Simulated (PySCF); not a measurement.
# H4OSi···C2H2: what the fields show

Input file:

```
{"job": {"kind": "inter", "xc": "wB97M-D3(BJ)", "basis": "def2-TZVPD", "pairs": false}, "charge": 0, "multiplicity": 1, "parts": [{"atoms": "0-5", "charge": 0, "multiplicity": 1}, {"atoms": "6-9", "charge": 0, "multiplicity": 1}]}
O     -0.586589    -0.485779    -1.357933
Si    -0.076912    -0.067138     0.180360
H      0.100643    -0.509400    -2.035032
H      0.974010    -1.005997     0.681910
H     -1.282333    -0.146148     1.048958
H      0.482372     1.319534     0.214337
C      1.854358     0.367933    -3.333571
C      2.272454    -0.730554    -3.048098
H      1.485396     1.344912    -3.587587
H      2.649463    -1.704799    -2.795851
```

Launched as:

```sh
OMP_NUM_THREADS=1 python cluster_run.py task.json out
```

Geometry: PBE0-D3(BJ)/def2-SVPD.

The calculation used wB97M-D3(BJ)/def2-TZVPD, SCF density, gas phase (PySCF).

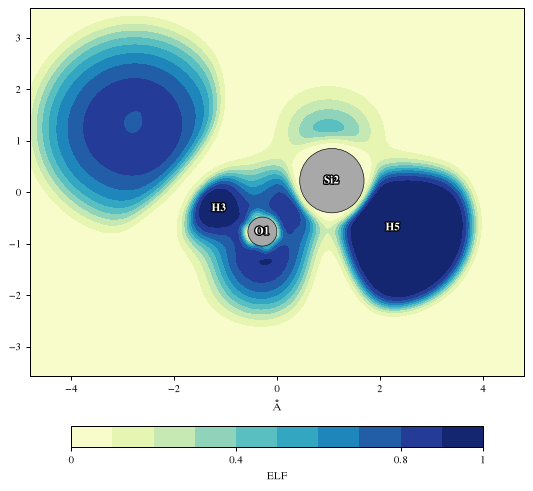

Figure 1. ELF on the plane of atoms O1, Si2 and H5. Grey discs cover the atomic cores.

**What does the map show?**

Atoms in the plane: O, Si and H.
Si–O (1.67 Å): the ELF peaks at about 0.85 between the atoms (a polar covalent bond).
O–H (0.97 Å): the ELF climbs to about 1 towards the hydrogen, as it does in any bond to H: a covalent bond by its length.
Si–H (1.49 Å): the ELF climbs to about 1 towards the hydrogen.
The ELF also peaks beside O1, away from the bonds: lone-pair regions.

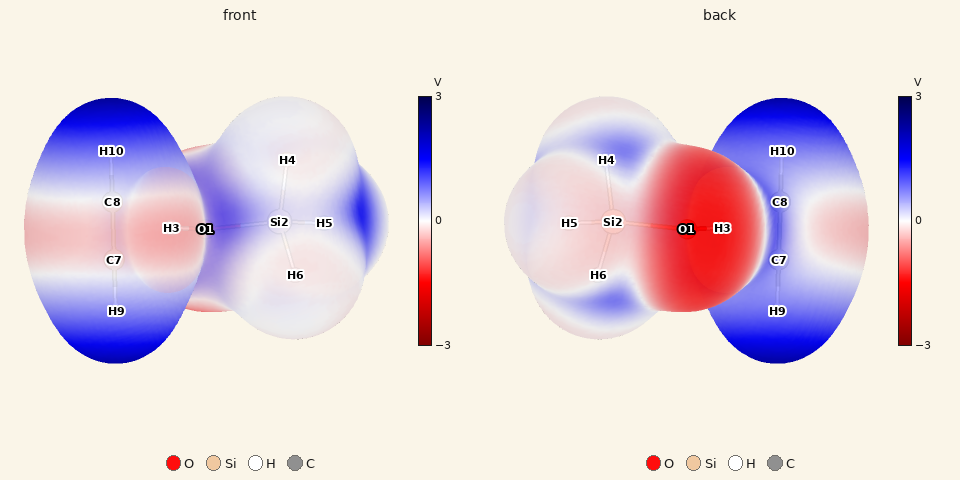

Figure 2. The molecular electrostatic potential painted on the density surface at 0.002 e/bohr³, seen from the front and from behind; red is negative and blue positive.

**Which sites attract a positive test charge, and which a negative one?**

A positive charge is drawn to the negative regions and a negative charge to the positive ones. The most negative region (about −1.5 V, or −35 kcal/mol for a unit charge) lies over O1, the most positive (about +2.2 V, or +51 kcal/mol for a unit charge) over H9 and H10. O1 is a likely acceptor of a hydrogen bond.

Run time: the PySCF run behind this (10 atoms in its input) took 48 s of wall time on one thread of Arm Neoverse V1, with a peak memory of 0.66 GiB. The host was shared, so the time is rough.
